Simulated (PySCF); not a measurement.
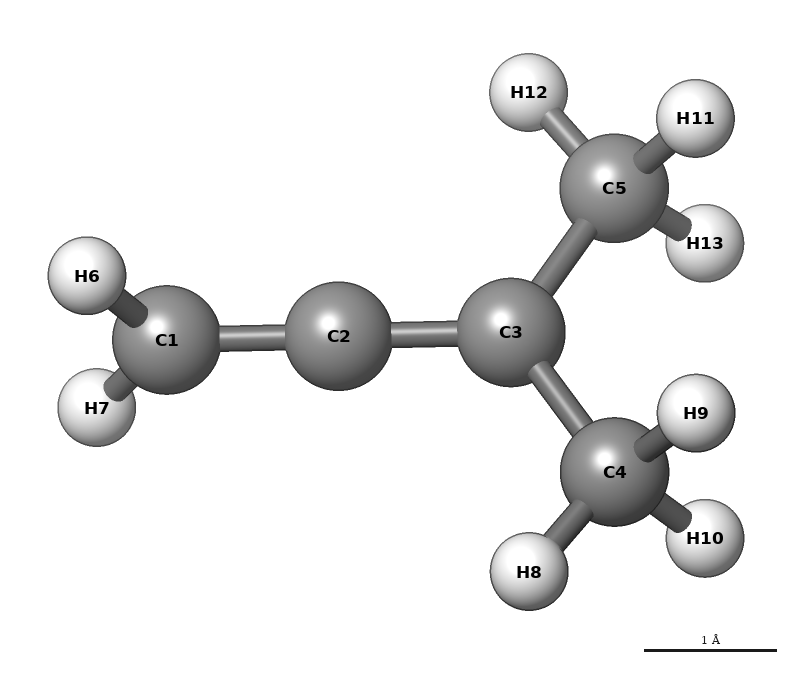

The view is orthographic, and the bar gives the scale. Computed geometry: PBE0-D3(BJ)/def2-SVP optimisation. No frequency run is at hand to confirm it as a minimum.

Give an XYZ file in the frame of the picture: x to the right, y up, z towards the viewer, origin at the mean of the atomic positions.

```xyz
13
C5H8
C   -2.41  -0.05  -0.08
C   -1.11  -0.02  -0.04
C    0.21   0.00   0.01
C    1.00  -1.06   0.72
C    0.99   1.10  -0.66
H   -3.02   0.44   0.69
H   -2.95  -0.57  -0.89
H    0.35  -1.82   1.18
H    1.62  -0.61   1.52
H    1.69  -1.56   0.02
H    1.61   1.63   0.09
H    0.34   1.83  -1.15
H    1.68   0.68  -1.41
```

Cost: the PBE0-D3(BJ)/def2-SVP geometry optimisation behind this (13 atoms in its input) needed 12 s of wall time on one thread of Arm Neoverse V2, with a peak memory of 0.44 GiB. The host was shared with other jobs.
